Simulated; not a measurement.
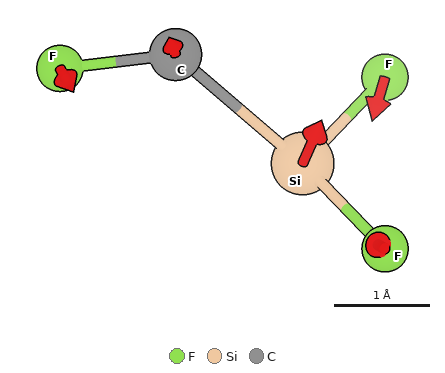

This is a relaxation of SiCF3 (charge +1). The starting structure is drawn; red arrows show the displacements, 10 times their true length. The two geometries are superimposed by the best rigid fit.

A ball-and-stick model, seen from a free direction.



These are results of an electronic-structure code, RKS PBE0-D4/def2-TZVP, not measurements. (force threshold 0.005 eV/Å; at most 200 steps)

Q: What did the optimiser do to the structure, and how much energy did it gain?

A: Over 7 geometry steps the energy falls by 11.2 kJ/mol. The largest force component goes from 1.7 to 0.0041 eV/Å. The Si atom moves most after the best rigid fit: 0.066 Å. By element the largest moves are Si 0.066 Å, F 0.051 Å, C 0.027 Å. Near-neighbour distances that change, for instance: F–Si 1.595 → 1.544 Å, C–F 1.234 → 1.223 Å, C–Si 2.049 → 2.039 Å. Bond angles that change, for instance: C–Si–F 110.6° → 113.7°. The run took 23 s on 2 threads of Intel Xeon Platinum 8259CL @ 2.50GHz, on a shared host.
